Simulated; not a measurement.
Run report: PmSe, single-point calculation

System: PmSe (R-3m, 2 atoms in the cell).
Method: DFT PBE+U, spin-orbit coupling, plane waves, PAW, Ueff = 3 eV on Pm atom 1 f.

The structure was built on a prototype by a generator; it need not be a known phase. The run did not end well. It belongs to a series of runs on one base structure; here: random orbitals: pairs, low filling.

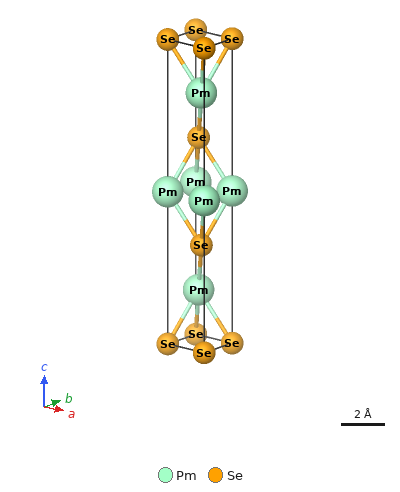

Figure 1. The structure as given in the input (ball-and-stick view of the cell 3 times as large as that of the calculation, set on its symmetry axes, seen at an oblique angle). An atom can appear more than once, as a periodic image.

## Outcome

```csv
quantity,value
outcome,stopped at the time limit
space group (tolerance 0.01 Å),R-3m (166)
hardware,"2 threads of Arm Neoverse N1, 16 GiB of memory available, shared host"
wall time,78 s (CPU time 2.6 min)
peak memory,1.8 GiB
```

## What went wrong

The run was cut off by its time limit, so the output is incomplete. Warnings of the run: the SCF threshold is looser than advised for the printed stress.

## The input
```yaml
crystal:
  lattice:
    - [1.50787259, 0.87057064, 4.81106099]
    - [-1.50787259, 0.87057064, 4.81106099]
    - [0.0, -1.74114129, 4.81106099]
  atoms:
    - { symbol: Pm, position: [0.5, 0.5, 0.5], spin: 2.0, spin_axis: [0.707107, 0.707107, 0.0] }
    - { symbol: Se, position: [0.0, 0.0, 0.0] }
basis:
  ecutwfc: 600
  ecutrho_ratio: 5
kpoints:
  mp_grid: { grid: [7, 7, 7] }
hamiltonian:
  xc: pbe
  hubbard:
    sites:
      - { site: 0, l: f, u_eff: 3.0, starting_ns: [{ occupation_matrix: s0 }] }
    double_counting: amf
    occupation_matrices:
      s0:
        spinor_matrix:
          - [[0.02, 0.0], [0.0, 0.0], [0.0, 0.0], [0.0, 0.0], [0.0, 0.0], [0.0, 0.0], [0.0, 0.0], [0.0, 0.0], [0.0, 0.0], [0.0, 0.0], [0.0, 0.0], [0.0, 0.0], [0.0, 0.0], [0.0, 0.0]]
          - [[0.0, 0.0], [0.2575, 0.0], [0.0, 0.0], [0.0, 0.0], [0.0, 0.0], [-0.2375, 0.0], [0.0, 0.0], [0.0, 0.0], [0.16794, -0.16794], [0.0, 0.0], [0.0, 0.0], [0.0, 0.0], [-0.16794, 0.16794], [0.0, 0.0]]
          - [[0.0, 0.0], [0.0, 0.0], [0.495, 0.0], [0.0, 0.0], [0.0, 0.0], [0.0, 0.0], [0.0, 0.0], [0.0, 0.0], [0.0, 0.0], [0.33588, -0.33588], [0.0, 0.0], [0.0, 0.0], [0.0, 0.0], [0.0, 0.0]]
          - [[0.0, 0.0], [0.0, 0.0], [0.0, 0.0], [0.37706, 0.0], [0.0, 0.0], [-0.20521, 0.0], [0.0, 0.0], [0.0, 0.0], [0.0, 0.0], [0.0, 0.0], [-0.25248, 0.25248], [0.0, 0.0], [0.1451, -0.1451], [0.0, 0.0]]
          - [[0.0, 0.0], [0.0, 0.0], [0.0, 0.0], [0.0, 0.0], [0.02, 0.0], [0.0, 0.0], [0.0, 0.0], [0.0, 0.0], [0.0, 0.0], [0.0, 0.0], [0.0, 0.0], [0.0, 0.0], [0.0, 0.0], [0.0, 0.0]]
          - [[0.0, 0.0], [-0.2375, 0.0], [0.0, 0.0], [-0.20521, 0.0], [0.0, 0.0], [0.37544, 0.0], [0.0, 0.0], [0.0, 0.0], [-0.16794, 0.16794], [0.0, 0.0], [0.1451, -0.1451], [0.0, 0.0], [0.08454, -0.08454], [0.0, 0.0]]
          - [[0.0, 0.0], [0.0, 0.0], [0.0, 0.0], [0.0, 0.0], [0.0, 0.0], [0.0, 0.0], [0.495, 0.0], [0.0, 0.0], [0.0, 0.0], [0.0, 0.0], [0.0, 0.0], [0.0, 0.0], [0.0, 0.0], [0.33588, -0.33588]]
          - [[0.0, 0.0], [0.0, 0.0], [0.0, 0.0], [0.0, 0.0], [0.0, 0.0], [0.0, 0.0], [0.0, 0.0], [0.02, 0.0], [0.0, 0.0], [0.0, 0.0], [0.0, 0.0], [0.0, 0.0], [0.0, 0.0], [0.0, 0.0]]
          - [[0.0, 0.0], [0.16794, 0.16794], [0.0, 0.0], [0.0, 0.0], [0.0, 0.0], [-0.16794, -0.16794], [0.0, 0.0], [0.0, 0.0], [0.2575, 0.0], [0.0, 0.0], [0.0, 0.0], [0.0, 0.0], [-0.2375, 0.0], [0.0, 0.0]]
          - [[0.0, 0.0], [0.0, 0.0], [0.33588, 0.33588], [0.0, 0.0], [0.0, 0.0], [0.0, 0.0], [0.0, 0.0], [0.0, 0.0], [0.0, 0.0], [0.495, 0.0], [0.0, 0.0], [0.0, 0.0], [0.0, 0.0], [0.0, 0.0]]
          - [[0.0, 0.0], [0.0, 0.0], [0.0, 0.0], [-0.25248, -0.25248], [0.0, 0.0], [0.1451, 0.1451], [0.0, 0.0], [0.0, 0.0], [0.0, 0.0], [0.0, 0.0], [0.37706, 0.0], [0.0, 0.0], [-0.20521, 0.0], [0.0, 0.0]]
          - [[0.0, 0.0], [0.0, 0.0], [0.0, 0.0], [0.0, 0.0], [0.0, 0.0], [0.0, 0.0], [0.0, 0.0], [0.0, 0.0], [0.0, 0.0], [0.0, 0.0], [0.0, 0.0], [0.02, 0.0], [0.0, 0.0], [0.0, 0.0]]
          - [[0.0, 0.0], [-0.16794, -0.16794], [0.0, 0.0], [0.1451, 0.1451], [0.0, 0.0], [0.08454, 0.08454], [0.0, 0.0], [0.0, 0.0], [-0.2375, 0.0], [0.0, 0.0], [-0.20521, 0.0], [0.0, 0.0], [0.37544, 0.0], [0.0, 0.0]]
          - [[0.0, 0.0], [0.0, 0.0], [0.0, 0.0], [0.0, 0.0], [0.0, 0.0], [0.0, 0.0], [0.33588, 0.33588], [0.0, 0.0], [0.0, 0.0], [0.0, 0.0], [0.0, 0.0], [0.0, 0.0], [0.0, 0.0], [0.495, 0.0]]
    ns_hold: { iters: 12 }
scf:
  occupations: { method: gaussian, width: 0.05 }
  lower_state_search: "off"
  max_iter: 150
output:
  forces: true
  stress: true
  eigenvalues: true
  populations: true
  hubbard: { sites: [{ site: 0, l: f }] }
magnetization:
  noncollinear: true
  spin_orbit: true
```

Launch command:
```bash
dft run input.yaml --threads 2 --pin off --max-ram 3072MiB --backend cpu --events-out ev --progress --plain --runs-dir out
```

## The program's output
```
Warning: output.stress: scf.convergence.dr2_threshold = 1e-7 eV (the SCF's general default) is looser than the 2e-10 eV advised for a printed stress (1e-10 eV for each atom of the cell: 2). What an SCF threshold leaves in a stress goes as its square root, and in the free energy as the threshold itself, and one threshold admits the most on a small cell: of the crystals measured, under no hybrid functional and no lock of the moments, on runs that ended without the residual-converged pass, on stresses that held no estimate of that error, the worst erred by over 100 MPa in a component at 1e-7 eV an atom and by under 5 at 1e-10. Set scf.convergence.dr2_threshold to 2e-10 eV or tighter. The threshold is an SCF's pass mark: one that does not reach it within its budget of iterations ends unconverged, or closes short of it on a stop that the run arms, and scf.convergence.dr2_threshold's page says what that costs each kind of run
basis.fft_grid_basis auto: the FFT boxes are laid along the combinations [[1, 0, -1], [0, 1, -1], [0, 0, 1]] of the cell's own vectors, 3.016, 3.016 and 5.116 Å long. The dense box has 27×27×48 points. Along the cell's own vectors, as sized, it would have 48×48×48, 3.16 times as many. basis.fft_grid_basis: typed keeps the cell's own vectors: state it where this run's energies or levels are differenced outside the engine with another run's, or held beside a run that keeps those vectors.
[file] this Pm record was made without spin-orbit coupling; `kind: paw_fr` adds it as the record is read, from Dirac's equation in the record's own atom, whose core, if it has one, the run makes anew. Of the levels of its occupied shells there the farthest stands 0.1 meV from Dirac's. The smallest eigenvalue of the overlap operator is 0.90 of the record's own where it falls most (a record is refused under 0.4). Made by another construction than the usual one (theory page, A scalar-relativistic PAW file under spin-orbit coupling): l = 1, j = 1/2 (softer than the usual ones). Its core relaxation uses linear combinations of the record's partial waves. In the norm weighted by the core density, the largest difference between a combination and its j-resolved wave is 33.2 % of the wave's norm, and the squared difference is 11.00 % of the squared norm (a record is refused if the latter exceeds 50 %). These figures do not bound the error of the energy that core relaxation gains (theory page, Core relaxation under spin–orbit coupling). Subtract no energies of this run and one that reads the element another way.
Pm: projections on atomic orbitals take those of the free atom [Kr 4d10] 4f5 5s2 5p6 5d0 6s2, of charge +0.00 (hamiltonian.pseudopotentials.projection_atoms); the dataset's partial waves leave at most 2.7e-5 of an orbital's norm unspanned inside its sphere
Se: projections on atomic orbitals take those of the free atom [Ar] 3d10 4s2 4p4, of charge +0.00 (hamiltonian.pseudopotentials.projection_atoms); the dataset's partial waves leave at most 1.8e-9 of an orbital's norm unspanned inside its sphere
band count auto-derived: 48, from the close of a first SCF at 40 (N_el = 31.0; filled up to band 31; 40 by the electrons, moments and atoms)
Engine: dft, aarch64-unknown-linux-gnu
Pseudopotentials: kind: paw_fr
Pseudopotential: Pm, paw, valence charge 15, recommended cutoff 590 eV (normal), Pm.paw
Pseudopotential: Se, paw_fr, valence charge 16, recommended cutoff 420 eV (normal), Se.paw#standard-fr
Functional definition: PBE
  parameter kappa = 0.804
  parameter beta = 0.06672455060314922
  exchange = pbe_x(kappa = kappa, mu = beta*pi^2/3)
  correlation = pbe_c(beta = beta)
Crystal: 2 atoms, lattice volume = 37.893 Å³
Basis set: ecut = 600 eV, 1237 PW (Γ), FFT grids on a1−a3, a2−a3, a3, exchange–correlation on 54×54×96 points (8 copies of the dense FFT grid, shifted against one another)
Bands: 40, of which v1, the nominal top of the filled ones, is band 31 counted from 1 (30 counted from 0)
Symmetry: 2 space group operations
Magnetic group: BNS 2.4 (UNI 4), of the structure as read, at distance tolerance 3.4e-5 Å
k-points: 172 of 343
Projection manifold: j_resolved (fully-relativistic pseudo-atomic orbitals)
Non-local potential: Pm, projectors of the file, resolved by j, l = 0: 3, l = 1: 6, l = 2: 6, l = 3: 8
Non-local potential: Se, projectors of the file, l = 0: 2, l = 1: 4, l = 2: 6, l = 3: 2
PAW form: soft (Blöchl's): semilocal exchange-correlation on the pseudo side does not see the compensation charge
PAW one-centre angular grid: Pm, 590 points (default); XC on 160 Gauss nodes
PAW one-centre angular grid: Se, 590 points (default); XC on 96 Gauss nodes
Initial density: superposition of atomic densities (chi_scale 0.1, normalization cell)
Starting moments: Σ|m| = 2 μB on 1 of 2 sites
Initial wavefunctions: pseudopotential atomic-orbital guess
Cores: held in this SCF; they relax later in the solve
Functional: x = pbe(κ = 0.804, μ = 0.2195149727645171), c = pbe(β = 0.06672455060314922)
SCF iter   1: F=—  HF=-13245.700508 eV  |F-HF|=—  |Δ(HF+E_count)|=         —  Δρ=2.30e-1  dr2=5.96e0  dr2_m=6.71e0  ethr=3.10e-3  |M|=1.96e0 ∫|m|=2.31e0 μB  |m|>n=0.0e0 m-floor=0.0e0 τ_xc=9.4e-16 mc-row=0.0e0  β_m=1.00  ⟨swp⟩=4.6  Hψ=28070  notcnv=0
preconditioner: auto → Kerker (q_TF=auto, 2.639 Å⁻¹)  [metal: Δε(μ)=0.008 eV  Ē_g=9.766 eV  σ=0.050 eV  W_gap=0.08  n_scr=16 (ndim 8)  ℏωp=26.3 eV  f_vac=0.000  D(μ)=2.32/eV (n_scr^D=28)]
spin=Noncollinear: Kerker preconditioning applied to the charge; magnetization (m_x, m_y, m_z) channels mix plain (no charge-response kernel on spin).
SCF iter   2: F=—  HF=-13245.038246 eV  |F-HF|=—  |Δ(HF+E_count)|=   6.62e-1  Δρ=1.44e-1  dr2=2.36e0  dr2_m=4.40e-1  ethr=3.10e-3  |M|=1.87e0 ∫|m|=2.32e0 μB  |m|>n=0.0e0 m-floor=0.0e0 τ_xc=1.6e-2 mc-row=0.0e0  β_m=1.00  ⟨swp⟩=2.5  Hψ=12395  notcnv=0  defer=386
SCF iter   3: F=—  HF=-13245.186005 eV  |F-HF|=—  |Δ(HF+E_count)|=   1.48e-1  Δρ=5.36e-2  dr2=3.93e-1  dr2_m=9.16e-2  ethr=3.10e-3  |M|=1.79e0 ∫|m|=2.30e0 μB  |m|>n=0.0e0 m-floor=0.0e0 τ_xc=5.6e-2 mc-row=0.0e0  β_m=0.30  ⟨swp⟩=3.2  Hψ=15829  notcnv=0  defer=376
SCF iter   4: F=—  HF=-13245.543773 eV  |F-HF|=—  |Δ(HF+E_count)|=   3.58e-1  Δρ=3.30e-2  dr2=9.96e-2  dr2_m=8.95e-2  ethr=1.27e-3  |M|=1.86e0 ∫|m|=2.37e0 μB  |m|>n=0.0e0 m-floor=0.0e0 τ_xc=4.8e-2 mc-row=0.0e0  β_m=1.00  ⟨swp⟩=2.5  Hψ=8907  notcnv=0  defer=339
SCF iter   5: F=—  HF=-13245.679266 eV  |F-HF|=—  |Δ(HF+E_count)|=   1.35e-1  Δρ=1.31e-2  dr2=2.98e-2  dr2_m=9.75e-3  ethr=3.21e-4  |M|=1.87e0 ∫|m|=2.39e0 μB  |m|>n=0.0e0 m-floor=0.0e0 τ_xc=5.8e-2 mc-row=0.0e0  β_m=1.00  ⟨swp⟩=3.0  Hψ=11582  notcnv=0  defer=343
```

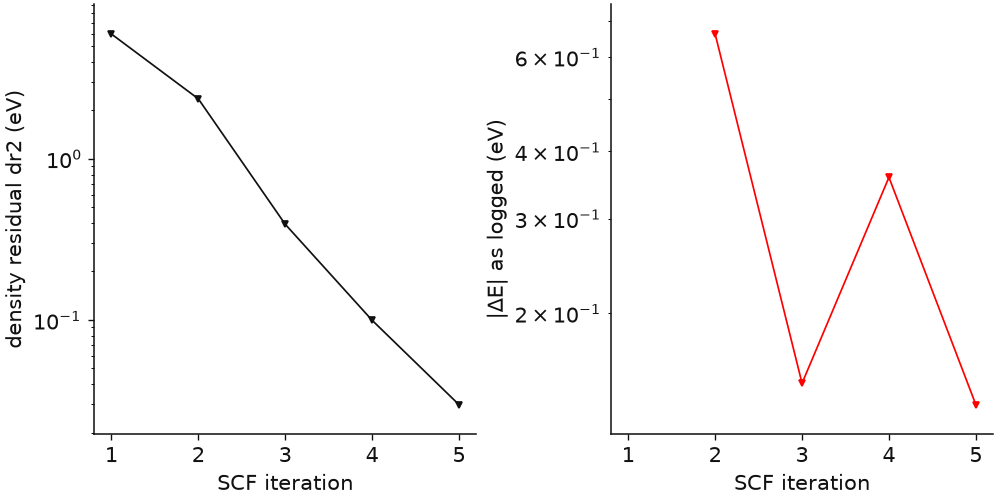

Figure 2. Convergence of the self-consistent field: density residual dr2 and size of the energy change against the SCF iteration. The run ended after 5 iterations.

```
Error: SIGTERM received: cancelled by the caller after 5 completed SCF iterations
```
